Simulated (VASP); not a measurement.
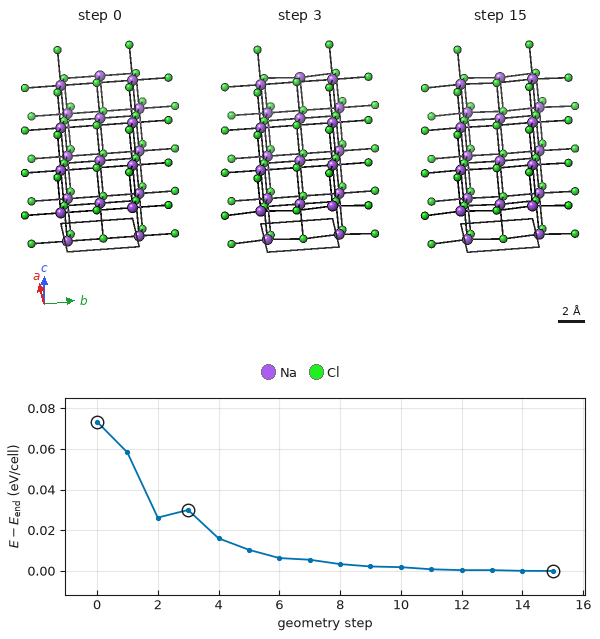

Frames of a relaxation of a slab of composition NaCl, marked on the history of the run. The picture is a ball-and-stick view of the cell of the calculation, outlined in the plane, without the vacuum (origin shifted), seen from a free direction.

The run lets the atoms move in a fixed cell.

Method: Kohn-Sham DFT of a periodic cell, PBEsol, VASP PAW PBE potentials, recommended in VASP.

Input
```
SYSTEM = NaCl
PREC     = Accurate       ! precision mode
ENCUT    = 520            ! plane-wave cutoff, eV
EDIFF    = 1E-6           ! SCF threshold, eV
ISMEAR   = 0              ! smearing method
SIGMA    = 0.03           ! smearing width, eV
LREAL    = .False.        ! projectors in reciprocal space
LASPH    = .True.         ! aspherical terms in the spheres
NELM     = 120            ! most SCF steps
ALGO     = Fast           ! electronic algorithm
ISIF     = 2              ! what is computed and relaxed
LWAVE    = .False.        ! write WAVECAR
LCHARG   = .False.        ! write CHGCAR
LDIPOL   = .True.       
IDIPOL   = 3            
DIPOL    = 0.5 0.5 0.500
GGA      = PS             ! functional
IBRION   = 2              ! ionic algorithm
NSW      = 90             ! ionic steps
EDIFFG   = -0.01          ! ionic threshold
KPAR     = 4
```

Launched with:
```bash
cat potpaw_PBE.64/Na_pv/POTCAR potpaw_PBE.64/Cl/POTCAR > POTCAR
mpirun -np 4 vasp_std > vasp.out
```

Describe the path.

The energy falls by 73.5 meV per cell of the calculation in 15 geometry steps. Largest force component: 0.33 eV/Å at the start, 0.007 eV/Å at the end. The largest moves relative to the layer's centre, 0.16 Å, are those of Na atoms. Largest moves by element: Na 0.16 Å, Cl 0.03 Å. The cell stays as it was. Among the contacts that change: Cl–Na 2.801 → 2.691 Å, Cl–Na 2.801 → 2.860 Å, Cl–Na 2.801 → 2.744 Å, Cl–Na 2.801 → 2.816 Å. Among the angles between lasting bonds that change: Cl–Na–Cl 180.0° → 172.1°, Na–Cl–Na 180.0° → 172.1°, Na–Cl–Na 90.0° → 94.8°. From step 0 to 3: Na atoms move most (0.16 Å), energy −43.5 meV per cell of the calculation. From step 3 to 15: Cl atoms move most (0.09 Å), energy −30.0 meV per cell of the calculation.

Cost: the PBEsol relaxation behind this (16 atoms in its input) took 27 min (wall time) on 4 MPI ranks of Intel Xeon 6975P-C (Granite Rapids). The host was shared with other jobs.
